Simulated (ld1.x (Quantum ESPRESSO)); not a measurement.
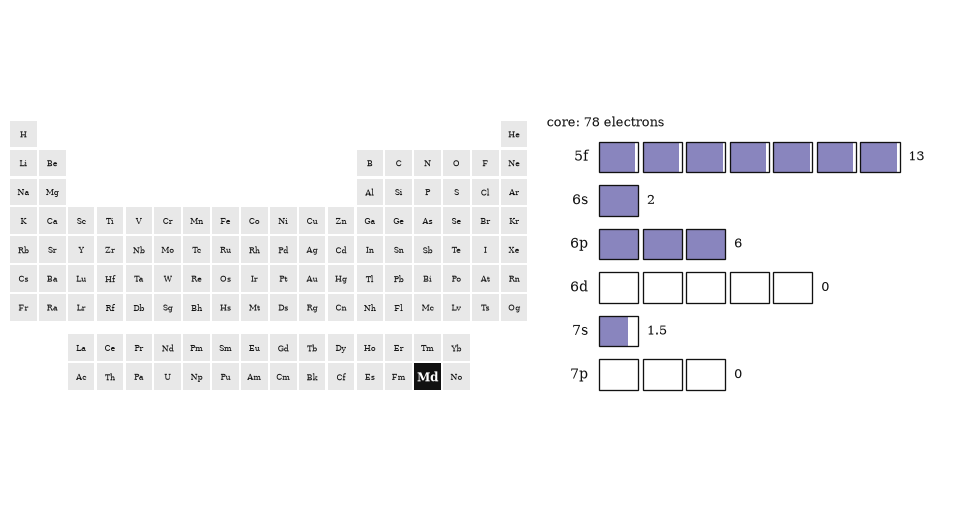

**Figure 1.** Left, the place of mendelevium in the periodic table; right, the valence shells of the reference configuration: a box for each of the 2l + 1 orbitals, shaded by the share of the shell that is filled, with the electron count at the right. The shells are those of the unaltered input.

Run report: Md, pseudopotential generation

- system: mendelevium (Md, Z = 101), core [Xe] 4f14 5d10, reference valence 5f13 6s2 6p6 6d0 7s1.5 7p0 (an ion of charge +0.5), valence charge 23. (This line and the method describe the unaltered input from which the odd one was made.)
- method: TM potential, PBE, scalar-relativistic, made with ld1.x (Quantum ESPRESSO) 7.5

**What the run reported**

| quantity | value |
| --- | --- |
| outcome | generated; ld1.x warns of wrong node counts |
| hardware | 1 CPU thread, shared host |
| wall time | 0.81 s |

**What is odd here**

One thing in this input was made odd on purpose: pseudo principal number of 6D raised by one. The program ran to the end. The all-electron atom is untouched: its total energy equals that from the unaltered input (−71307.8046 Ry). The pseudo-atom's energy and levels in the reference configuration are also those from the unaltered input, so the oddity leaves no trace there. The pseudo-atom misses the all-electron 7s level by 0.006 Ry, much as with the unaltered input. No test for ghost states or cutoffs was run on this potential, so its soundness isn't shown. ld1.x warns that it found 0 nodes in place of 1 for the p state with pseudo n = 3. It picks states by counting nodes, so it can end on another state than the one meant.

**Input**
```
 &input
   title='Md', zed=101., rel=1, dft='PBE', iswitch=3,
   config='[Rn] 5f13 6d0 7s1.5 7p0',
   nld=4, rlderiv=2.95, eminld=-7.0, emaxld=5.0, deld=0.02
 /
 &inputp
   pseudotype=2, tm=.true., lloc=0,
   nlcc=.true., rcore=0.65,
   file_pseudopw='Md.UPF', file_wfcaegen='ae.wfc', file_wfcncgen='nc.wfc', file_beta='beta', file_chi='chi'
 /
4
6P  2  1   6.00   0.00  1.40  1.40  0.0
6D  4  2   0.00   0.00  2.70  2.70  0.0
5F  4  3  13.00   0.00  0.90  0.90  0.0
6S  1  0   2.00   0.00  1.35  1.35  0.0
 &test
   configts(1)='5f13 6s2 6p6 6d0 7s1.5 7p0'
 /
```

Command:
```bash
ld1.x < Md.in > Md.out
```

**Log**
```
     Program LD1 v.7.5
     --------------------------- All-electron run ----------------------------

     Md
     scalar relativistic calculation

     atomic number is101.00
     dft =PBE   lsd =0 sic =0 latt =0  beta=0.20 tr2=1.0E-14
     Exchange-correlation= PBE
                           (   1   4   3   4   0   0   0)
     mesh =1299 r(mesh) = 100.47204 a.u. xmin = -7.00 dx = 0.01250
     1 Ry =  13.60569312 eV, c = 137.03599908

     n l     nl                  e(Ry)          e(Ha)          e(eV)
     1 0     1S 1( 2.00)    -10781.9514     -5390.9757   -146695.9218
     2 0     2S 1( 2.00)     -2092.0334     -1046.0167    -28463.5642
     2 1     2P 1( 6.00)     -1668.2500      -834.1250    -22697.6980
     3 0     3S 1( 2.00)      -543.3943      -271.6972     -7393.2564
     3 1     3P 1( 6.00)      -428.3900      -214.1950     -5828.5429
     4 0     4S 1( 2.00)      -145.6988       -72.8494     -1982.3334
     4 1     4P 1( 6.00)      -108.3532       -54.1766     -1474.2205
     3 2     3D 1(10.00)      -343.8843      -171.9421     -4678.7838
     5 0     5S 1( 2.00)       -33.7056       -16.8528      -458.5881
     5 1     5P 1( 6.00)       -21.7162       -10.8581      -295.4641
     4 2     4D 1(10.00)       -76.1475       -38.0738     -1036.0397
     6 0     6S 1( 2.00)        -4.8023        -2.4011       -65.3385
     5 2     5D 1(10.00)       -10.6425        -5.3212      -144.7984
     4 3     4F 1(14.00)       -43.7867       -21.8933      -595.7480
     6 1     6P 1( 6.00)        -2.1004        -1.0502       -28.5772
     5 3     5F 1(13.00)        -0.6390        -0.3195        -8.6935
     6 2     6D 1( 0.00)        -0.2243        -0.1122        -3.0519
     7 0     7S 1( 1.50)        -0.4983        -0.2492        -6.7801
     7 1     7P 1( 0.00)        -0.2100        -0.1050        -2.8571

     final scf error:  8.3E-15 reached in  37 iterations

     Etot =  -71307.804587 Ry,  -35653.902293 Ha, -970192.106481 eV

     Ekin =   88187.707363 Ry,   44093.853682 Ha, 1199854.883608 eV
     Encl = -184522.835520 Ry,  -92261.417760 Ha,-2510561.074264 eV
     Eh   =   26150.211461 Ry,   13075.105731 Ha,  355791.752246 eV
     Exc  =   -1122.887892 Ry,    -561.443946 Ha,  -15277.668071 eV

     normalization and overlap integrals

     s(1S/1S) =  1.000000  <r> =   0.0118  <r2> =    0.0002  r(max) =   0.0067
     s(2S/2S) =  1.000000  <r> =   0.0494  <r2> =    0.0029  r(max) =   0.0412
     s(2P/2P) =  1.000000  <r> =   0.0475  <r2> =    0.0028  r(max) =   0.0368
     s(3S/3S) =  1.000000  <r> =   0.1278  <r2> =    0.0188  r(max) =   0.1176
     s(3P/3P) =  1.000000  <r> =   0.1346  <r2> =    0.0211  r(max) =   0.1237
     s(4S/4S) =  1.000000  <r> =   0.2743  <r2> =    0.0849  r(max) =   0.2618
     s(4P/4P) =  1.000000  <r> =   0.3003  <r2> =    0.1023  r(max) =   0.2858
     s(3D/3D) =  1.000000  <r> =   0.1231  <r2> =    0.0177  r(max) =   0.1013
     s(5S/5S) =  1.000000  <r> =   0.5552  <r2> =    0.3445  r(max) =   0.5339
     s(5P/5P) =  1.000000  <r> =   0.6321  <r2> =    0.4484  r(max) =   0.5974
     s(4D/4D) =  1.000000  <r> =   0.3102  <r2> =    0.1105  r(max) =   0.2893
     s(6S/6S) =  1.000000  <r> =   1.2267  <r2> =    1.6840  r(max) =   1.1161
     s(5D/5D) =  1.000000  <r> =   0.7294  <r2> =    0.6042  r(max) =   0.6686
     s(4F/4F) =  1.000000  <r> =   0.2995  <r2> =    0.1041  r(max) =   0.2460
     s(6P/6P) =  1.000000  <r> =   1.5854  <r2> =    2.8462  r(max) =   1.3804
     s(5F/5F) =  1.000000  <r> =   1.0875  <r2> =    1.4820  r(max) =   0.8064
     s(6D/6D) =  1.000000  <r> =   3.4473  <r2> =   14.7192  r(max) =   2.3045
     s(7S/7S) =  1.000000  <r> =   3.6095  <r2> =   14.7631  r(max) =   3.0722
     s(7P/7P) =  1.000000  <r> =   5.4463  <r2> =   33.7097  r(max) =   4.5831

     ------------------------ End of All-electron run ------------------------

     --------------------- Generating NC pseudopotential ---------------------

      Generating local pot.: lloc=0, matching radius rcloc =   1.3500

      Computing core charge for nlcc:

       r > 0.65 : true rho core
       r < 0.65 : rho core = a sin(br)/r    a=  84.21  b=   3.60

      Integrated core pseudo-charge :  26.54

      Wfc   6P  rcut= 1.398  Using Troullier-Martins method

      Wfc   6D  rcut= 2.677  Using Troullier-Martins method

      Wfc   5F  rcut= 0.891  Using Troullier-Martins method

     ------------------- End of pseudopotential generation -------------------

     --------------------------- All-electron run ----------------------------

     Md
     scalar relativistic calculation

     atomic number is101.00
     dft =PBE   lsd =0 sic =0 latt =0  beta=0.20 tr2=1.0E-14
     Exchange-correlation= PBE
                           (   1   4   3   4   0   0   0)
     mesh =1299 r(mesh) = 100.47204 a.u. xmin = -7.00 dx = 0.01250
     1 Ry =  13.60569312 eV, c = 137.03599908

     n l     nl                  e(Ry)          e(Ha)          e(eV)
     1 0     1S 1( 2.00)    -10781.9514     -5390.9757   -146695.9218
     2 0     2S 1( 2.00)     -2092.0334     -1046.0167    -28463.5642
     2 1     2P 1( 6.00)     -1668.2500      -834.1250    -22697.6980
     3 0     3S 1( 2.00)      -543.3943      -271.6972     -7393.2564
     3 1     3P 1( 6.00)      -428.3900      -214.1950     -5828.5429
     4 0     4S 1( 2.00)      -145.6988       -72.8494     -1982.3334
     4 1     4P 1( 6.00)      -108.3532       -54.1766     -1474.2205
     3 2     3D 1(10.00)      -343.8843      -171.9421     -4678.7838
     5 0     5S 1( 2.00)       -33.7056       -16.8528      -458.5881
     5 1     5P 1( 6.00)       -21.7162       -10.8581      -295.4641
     4 2     4D 1(10.00)       -76.1475       -38.0738     -1036.0397
     6 0     6S 1( 2.00)        -4.8023        -2.4011       -65.3385
     5 2     5D 1(10.00)       -10.6425        -5.3212      -144.7984
     4 3     4F 1(14.00)       -43.7867       -21.8933      -595.7480
     6 1     6P 1( 6.00)        -2.1004        -1.0502       -28.5772
     5 3     5F 1(13.00)        -0.6390        -0.3195        -8.6935
     6 2     6D 1( 0.00)        -0.2243        -0.1122        -3.0519
     7 0     7S 1( 1.50)        -0.4983        -0.2492        -6.7801
     7 1     7P 1( 0.00)        -0.2100        -0.1050        -2.8571

     final scf error:  8.3E-15 reached in  37 iterations

     Etot =  -71307.804587 Ry,  -35653.902293 Ha, -970192.106481 eV

     Ekin =   88187.707363 Ry,   44093.853682 Ha, 1199854.883608 eV
     Encl = -184522.835520 Ry,  -92261.417760 Ha,-2510561.074264 eV
     Eh   =   26150.211461 Ry,   13075.105731 Ha,  355791.752246 eV
     Exc  =   -1122.887892 Ry,    -561.443946 Ha,  -15277.668071 eV

     normalization and overlap integrals

     s(1S/1S) =  1.000000  <r> =   0.0118  <r2> =    0.0002  r(max) =   0.0067
     s(2S/2S) =  1.000000  <r> =   0.0494  <r2> =    0.0029  r(max) =   0.0412
     s(2P/2P) =  1.000000  <r> =   0.0475  <r2> =    0.0028  r(max) =   0.0368
     s(3S/3S) =  1.000000  <r> =   0.1278  <r2> =    0.0188  r(max) =   0.1176
     s(3P/3P) =  1.000000  <r> =   0.1346  <r2> =    0.0211  r(max) =   0.1237
     s(4S/4S) =  1.000000  <r> =   0.2743  <r2> =    0.0849  r(max) =   0.2618
     s(4P/4P) =  1.000000  <r> =   0.3003  <r2> =    0.1023  r(max) =   0.2858
     s(3D/3D) =  1.000000  <r> =   0.1231  <r2> =    0.0177  r(max) =   0.1013
     s(5S/5S) =  1.000000  <r> =   0.5552  <r2> =    0.3445  r(max) =   0.5339
     s(5P/5P) =  1.000000  <r> =   0.6321  <r2> =    0.4484  r(max) =   0.5974
     s(4D/4D) =  1.000000  <r> =   0.3102  <r2> =    0.1105  r(max) =   0.2893
     s(6S/6S) =  1.000000  <r> =   1.2267  <r2> =    1.6840  r(max) =   1.1161
     s(5D/5D) =  1.000000  <r> =   0.7294  <r2> =    0.6042  r(max) =   0.6686
     s(4F/4F) =  1.000000  <r> =   0.2995  <r2> =    0.1041  r(max) =   0.2460
     s(6P/6P) =  1.000000  <r> =   1.5854  <r2> =    2.8462  r(max) =   1.3804
     s(5F/5F) =  1.000000  <r> =   1.0875  <r2> =    1.4820  r(max) =   0.8064
     s(6D/6D) =  1.000000  <r> =   3.4473  <r2> =   14.7192  r(max) =   2.3045
     s(7S/7S) =  1.000000  <r> =   3.6095  <r2> =   14.7631  r(max) =   3.0722
     s(7P/7P) =  1.000000  <r> =   5.4463  <r2> =   33.7097  r(max) =   4.5831

     ------------------------ End of All-electron run ------------------------

     Computing logarithmic derivative in   2.94070

       Warning: n=3, l=1 expected 1 nodes, found 0
       Setting wfc to zero for this iteration
       (This warning will only be printed once per wavefunction)

     Computing logarithmic derivative in   2.94070
     Computing the partial wave expansion
       no projector for channel:   0
     R is outside the sphere for l=    1 j= 0.00
     R is outside the sphere for l=    2 j= 0.00
     R is outside the sphere for l=    3 j= 0.00

     ---------------------- Testing the pseudopotential ----------------------

     Md
     scalar relativistic calculation

     atomic number is101.00   valence charge is 23.00
     dft =PBE   lsd =0 sic =0 latt =0  beta=0.20 tr2=1.0E-14
     mesh =1299 r(mesh) = 100.47204 xmin = -7.00 dx = 0.01250

     n l     nl             e AE (Ry)        e PS (Ry)    De AE-PS (Ry)
     4 3     5F   1(13.00)       -0.63896       -0.63851       -0.00044
     1 0     6S   1( 2.00)       -4.80229       -4.80234        0.00005
     2 1     6P   1( 6.00)       -2.10039       -2.10041        0.00002
     3 2     6D   1( 0.00)       -0.22431       -0.22431       -0.00000
     2 0     7S   1( 1.50)       -0.49833       -0.50438        0.00605  !
     3 1     7P   1( 0.00)       -0.20999       -0.20999        0.00000

     eps = 8.6E-15  iter = 12

     Etot =  -71307.804587 Ry,  -35653.902293 Ha, -970192.106481 eV
     Etotps =  -446.384922 Ry,    -223.192461 Ha,   -6073.376263 eV

     Ekin =     277.321470 Ry,     138.660735 Ha,    3773.150822 eV
     Encl =    -739.232010 Ry,    -369.616005 Ha,  -10057.763881 eV
     Ehrt =     340.792588 Ry,     170.396294 Ha,    4636.719372 eV
     Ecxc =    -127.673533 Ry,     -63.836766 Ha,   -1737.086906 eV
     (Ecc =     -80.551381 Ry,     -40.275691 Ha,   -1095.957375 eV)
     Epseu=    -197.593437 Ry,     -98.796719 Ha,   -2688.395670 eV

     ---------------------- End of pseudopotential test ----------------------
```
